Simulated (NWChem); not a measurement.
# Energy and gradient calculation, with input and output: GeOF3

- system: GeOF3, multiplicity 2, SMILES [O][Ge]([F])([F])[F]
- method: HF/6-31G*, UHF (NWChem 7.3.0)

The geometry comes from this level: PBE0-D4/def2-TZVP.

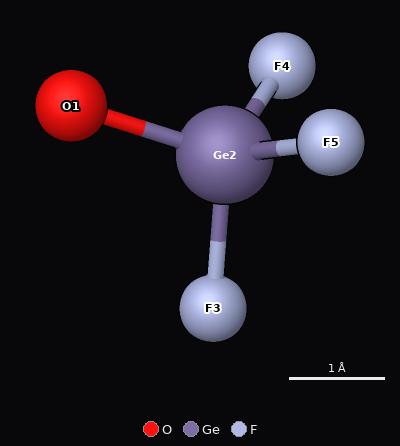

The input geometry (ball-and-stick view, seen at a tilt; atoms are numbered from 1 in the order of the input). Sticks mark near contacts. Bond lengths as drawn: F–Ge 1.70 Å and Ge–O 1.77 Å.

### Input file
```python
from ase.io import read
from ase.calculators.nwchem import NWChem

atoms = read('mymol.xyz')

calc = NWChem(
    label='mymol',
    theory='scf',
    memory='2200 mb',
    basis='6-31G*',
    basispar='spherical bse',
    scf={'nopen': '1', 'uhf': None, 'thresh': '1e-08', 'maxiter': '80'},
)
atoms.calc = calc

forces = atoms.get_forces()
e = atoms.get_potential_energy()
print(f"E = {e:.6f} eV")
print("forces (eV/A):")
for s, f in zip(atoms.symbols, forces):
    print(f"{s:2s} {f[0]:10.5f} {f[1]:10.5f} {f[2]:10.5f}")
```

### File mymol.xyz
```
5
F3GeO
O     -0.574400     0.094600     1.657500
Ge     0.003900    -0.010400    -0.012400
F      1.388600    -0.991000    -0.000200
F     -1.154500    -0.688300    -1.051300
F      0.386300     1.521400    -0.635000
```

### File mymol.nwi
```
title "mymol"

permanent_dir mymol

scratch_dir mymol

start mymol

geometry units angstrom nocenter noautosym noautoz
  O  -5.7440000000000002e-01 9.4600000000000004e-02 1.6575000000000000e+00
  Ge 3.8999999999999998e-03 -1.0400000000000000e-02 -1.2400000000000000e-02
  F  1.3886000000000001e+00 -9.9099999999999999e-01 -2.0000000000000001e-04
  F  -1.1545000000000001e+00 -6.8830000000000002e-01 -1.0512999999999999e+00
  F  3.8629999999999998e-01 1.5214000000000001e+00 -6.3500000000000001e-01
end

memory 2200 mb

basis spherical bse noprint
   * library 6-31G*
end

scf
  nopen 1
  uhf
  thresh 1e-08
  maxiter 80
end

task scf gradient
```

Run on 1 thread of AMD EPYC (Zen 4), 16 GiB of memory available, shared host.

Command:
```bash
export ASE_NWCHEM_COMMAND="nwchem PREFIX.nwi > PREFIX.nwo"
python run.py
```

### Output
```
E = -66622.359111 eV
forces (eV/A):
O     0.01630    0.00612   -0.13226
Ge    0.21854   -0.05759   -0.52178
F    -0.53361    0.38716   -0.02473
F     0.43966    0.25516    0.42192
F    -0.14090   -0.59084    0.25685
```

### Results in brief

- outcome: converged
- total energy: −2448.326559 hartree
- basis functions: 88
- largest force: 0.661 eV/Å
- ⟨S²⟩: 0.757
- dipole moment: 0.37 D
- wall time: 2.1 min
- peak memory: 0.1 GiB
